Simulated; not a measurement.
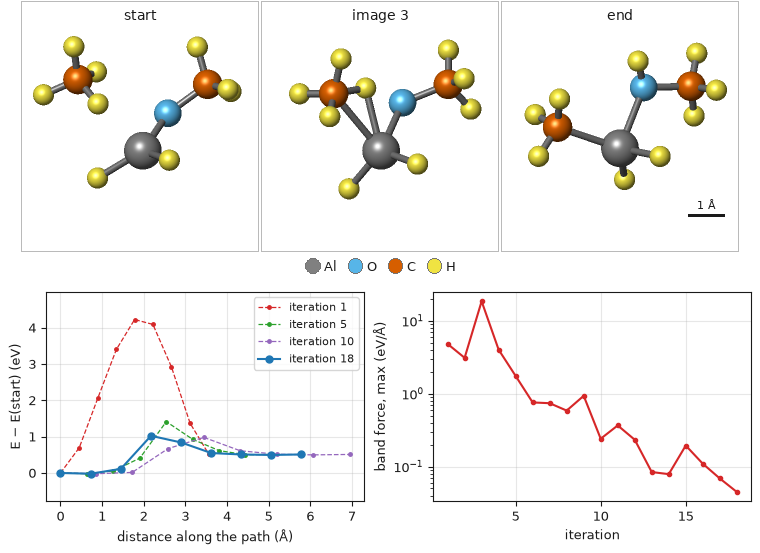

A nudged-elastic-band calculation for C$_{2}$H$_{9}$AlO, made up at the start of CH$_{5}$AlO and CH$_{4}$. Images are numbered from 0 (start) to 8 (end). The plot follows the band through its iterations. The picture is a ball-and-stick view, seen from a free direction.

The calculation used RKS wB97X-V/def2-SVP. Settings: 7 movable images; climbing image.

> Judge this run.

The run is converged, with reservations. The band converged in 18 iterations. The largest component of the band force went from 4.8 to 0.045 eV/Å. No image climbed, so unless symmetry puts the highest image on the saddle point, the true maximum along this path can be higher. The largest force component is 0.34 eV/Å at the start and 0.34 eV/Å at the end; unless such forces sit on atoms held in place, that end is no minimum, and the barrier measured from it can be far off. The first iteration put the highest image at 4.23 eV. The energy climbs by 1.02 eV to image 3 and then falls by 0.51 eV, so the end point sits at +0.51 eV. Image 1 lies below both ends, at −0.02 eV, so an end isn't at the bottom of its valley.

Limits of the set-up: the start holds two separate molecules, 2.6 Å apart at their closest, whose relative position is a soft coordinate.

The run took 9.9 min on 4 threads of Arm Neoverse V1 (shared host).
